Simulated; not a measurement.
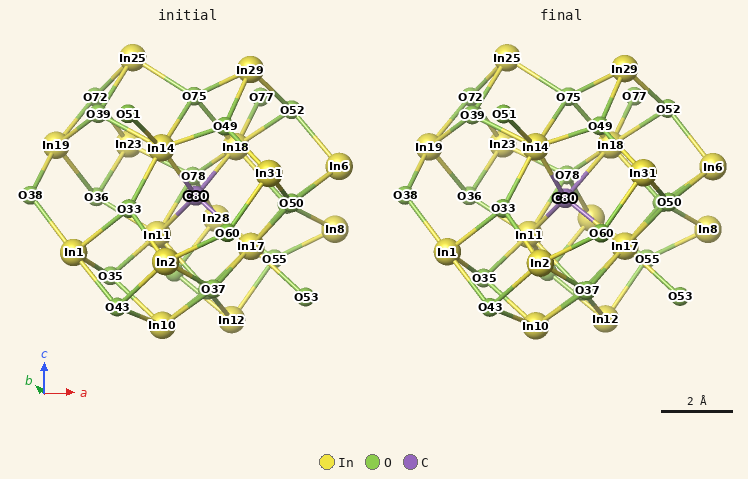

The structure of a defect cell of composition In$_{32}$O$_{47}$C before (left) and after (right) a relaxation, at one scale.

A ball-and-stick model of the atoms within 5.0 Å of the atom that moves most (axes of the cell of the calculation (origin shifted)), seen slightly off an axis.

The calculation used DFT, PBEsol, PAW, plane waves. Set-up: plane-wave cutoff 420 eV; k-point mesh 1 × 1 × 1; mesh shifted by (0.25, 0.25, 0.25); collinear spin; atoms relaxed in a fixed cell; force threshold 0.03 eV/Å; at most 80 steps.

What changed between the two?

Answer. The atom that moves furthest is the C atom (0.17 Å along [−2 −1 −1]). Largest moves by element: C 0.17 Å, O 0.09 Å, In 0.08 Å. The cell stays as it was. Near-neighbour distances that change, for instance: C–In 2.140 → 2.363 Å, In–O 2.218 → 2.332 Å, In–O 2.279 → 2.194 Å, In–O 2.251 → 2.327 Å. Among the angles between lasting bonds that change: O–In–C 88.9° → 83.2°, In–C–In 101.1° → 96.0°, In–C–In 123.6° → 128.0°. After 5 geometry steps the energy has fallen by 0.915 eV per cell of the calculation. The largest force component goes from 1.4 to 0.01 eV/Å. Cost: 8.3 s on 1 × NVIDIA GB200 with 8 threads of Arm Neoverse-V2, peak memory 2 GiB.
